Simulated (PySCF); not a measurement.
```xyz
13
charge 0, multiplicity 1
C    -0.4903    1.9428    0.0342
Al    0.0055    0.0105   -0.0080
C     1.9175   -0.5568    0.0433
C    -1.4249   -1.3782   -0.0854
H    -0.7150    2.2959    1.0463
H     0.3059    2.5914   -0.3463
H    -1.3844    2.1506   -0.5637
H     2.2283   -0.8926    1.0383
H     2.6060    0.2463   -0.2394
H     2.1137   -1.3969   -0.6319
H    -2.4092   -0.9772    0.1787
H    -1.5289   -1.8232   -1.0809
H    -1.2286   -2.2121    0.5972
```

Describe the molecule in this file.

The molecule is C3H9Al. Its SMILES string is `[CH3][Al]([CH3])[CH3]`. Coordination: 3 C tetrahedral; 1 Al trigonal planar.

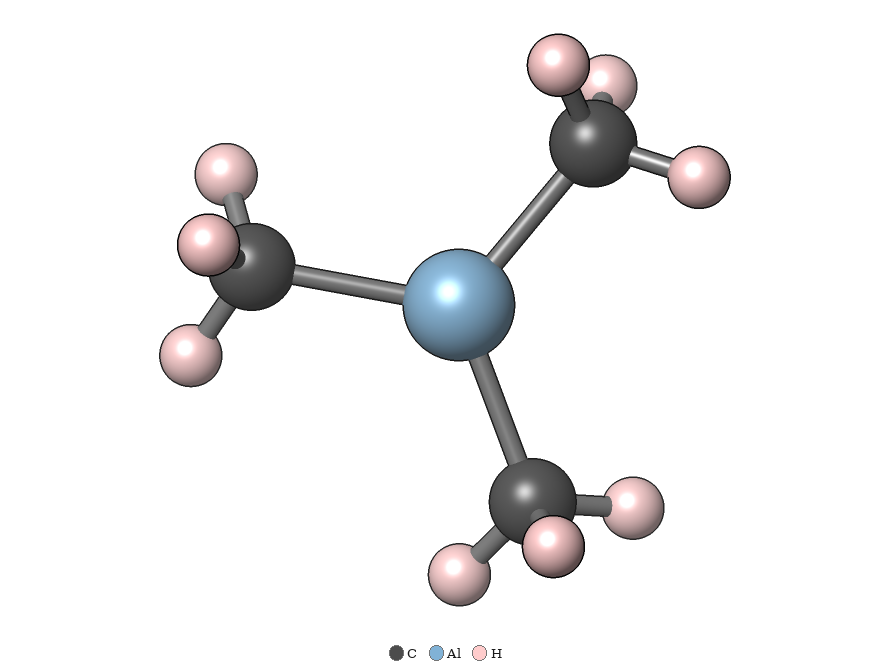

The picture comes from a calculation with PySCF.

Time and hardware: the B3LYP/pcJ-1 indirect spin-spin coupling run behind this (13 atoms in its input) took 19 s (wall time) on one thread (processor not recorded).
